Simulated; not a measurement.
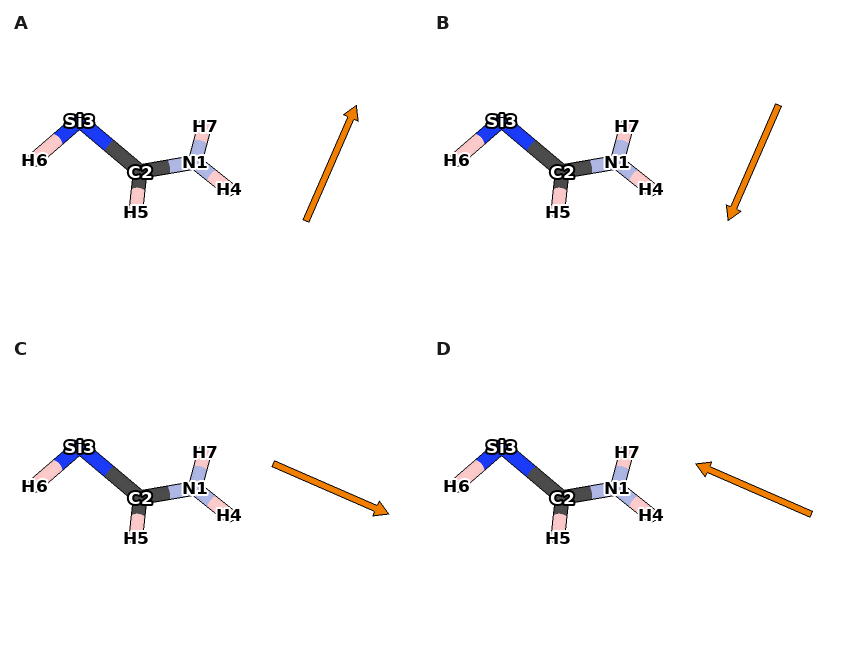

The same molecule four times, each with an arrow. The species is neutral and a spin doublet. Computed geometry: PBE-D4/def2-SVP optimisation. No frequency run is at hand to confirm it as a minimum. Properties computed with UKS PBE-D4/def2-SVP.

**Which arrow points along the dipole moment, from the negative to the positive end?**

C. The dipole moment is 4.78 D; it points from the side of H6 to the side of H4 (the outermost atoms at the two ends).

The run behind this (7 atoms in its input) took 20 s of wall time on 2 threads of Arm Neoverse V1. The host was shared, so the time is rough. The program was a development build.
